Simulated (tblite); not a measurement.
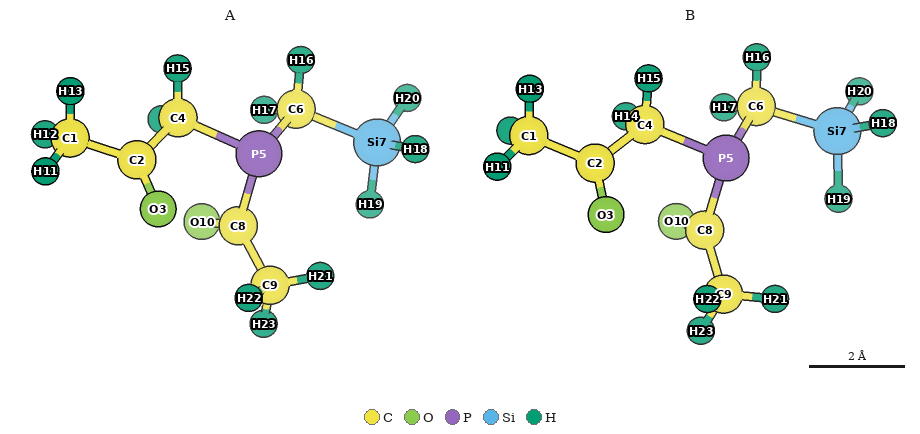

Two geometries of C6H13O2PSi, drawn at one scale. One is the start of a relaxation, the other its converged end. A ball-and-stick model, seen at a tilt.

Level of theory: tblite 0.8.0, GFN2-xTB geometry optimisation, gas phase. 

> Which geometry has the lower energy?

Structure A is the relaxed one. After 114 geometry steps the energy has fallen by 37.3 kJ/mol. H18 moves most after the best rigid fit: 0.60 Å. Largest moves by element: H 0.60 Å, O 0.35 Å, C 0.28 Å, Si 0.25 Å, P 0.19 Å. Among the contacts that change: C6–Si7 1.853 → 1.903 Å, P5–C8 1.837 → 1.885 Å, C2–O3 1.241 → 1.208 Å, C8–O10 1.232 → 1.203 Å. Among the angles between lasting bonds that change: C2–C4–P5 118.1° → 104.4°, C6–P5–C8 101.1° → 95.3°, P5–C8–C9 119.7° → 113.9°. Among other motions, groups turn about C8–C9 by about 20°.

Time and hardware: the GFN2-xTB geometry optimisation behind this (23 atoms in its input) took 4.3 s on one thread of Intel Xeon at 2.5 GHz, with a peak memory of 0.18 GiB. The host was shared with other jobs, which can slow a run.
